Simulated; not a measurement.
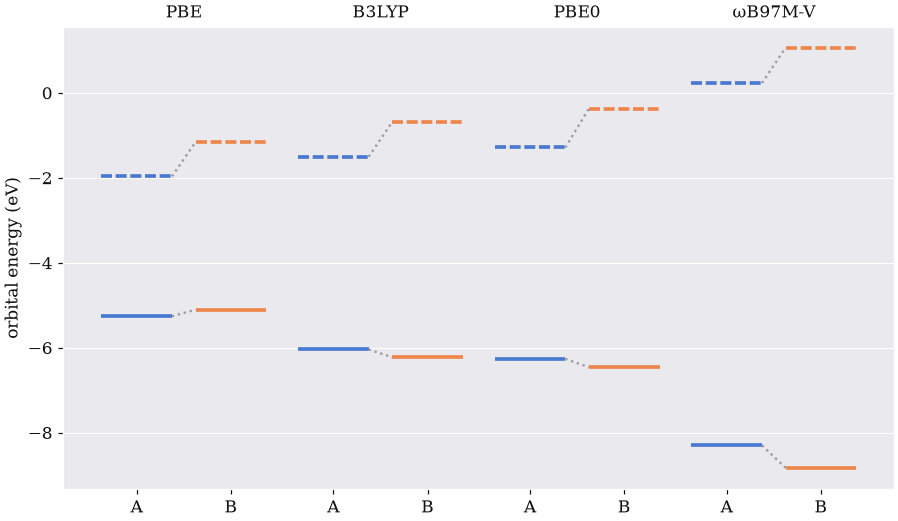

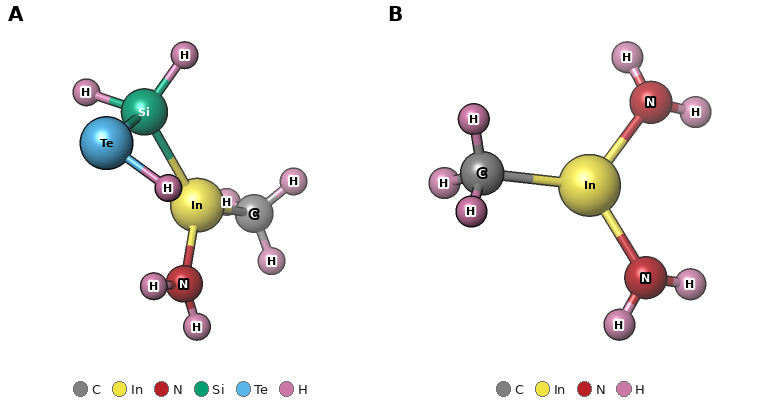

One change: A, CH₈InNSiTe (SMILES [CH3][In]([NH2])[SiH2][TeH]), becomes B, CH₇InN₂ (SMILES [CH3][In]([NH2])[NH2]). SiH₃Te (bound through Si) on In is replaced by NH₂. HOMO (solid) and LUMO (dashed) computed in def2-TZVPP at PBE0-D4/def2-TZVP geometries, both minima by their frequencies, gas phase. Empty levels above zero depend strongly on the basis.

Question: What does the change do to HOMO and LUMO?

Answer: PBE: the HOMO rises by 0.15 eV, the LUMO rises by 0.81 eV, and the separation goes from 3.29 to 3.95 eV. B3LYP: the HOMO falls by 0.18 eV, the LUMO rises by 0.82 eV, and the separation goes from 4.54 to 5.54 eV. PBE0: the HOMO falls by 0.20 eV, the LUMO rises by 0.92 eV, and the separation goes from 4.98 to 6.09 eV. ωB97M-V: the HOMO falls by 0.53 eV, the LUMO rises by 0.83 eV, and the separation goes from 8.53 to 9.90 eV.

Question: Do the functionals agree on the effect?

Answer: Not on every direction; the HOMO shift lies between −0.53 and 0.15 eV and the LUMO shift between 0.81 and 0.92 eV, while the separations themselves differ by up to 5.9 eV between functionals.

Note: core potentials past krypton; spin-orbit coupling is left out, and with In and Te it can shift these values; one conformer of each flexible molecule.
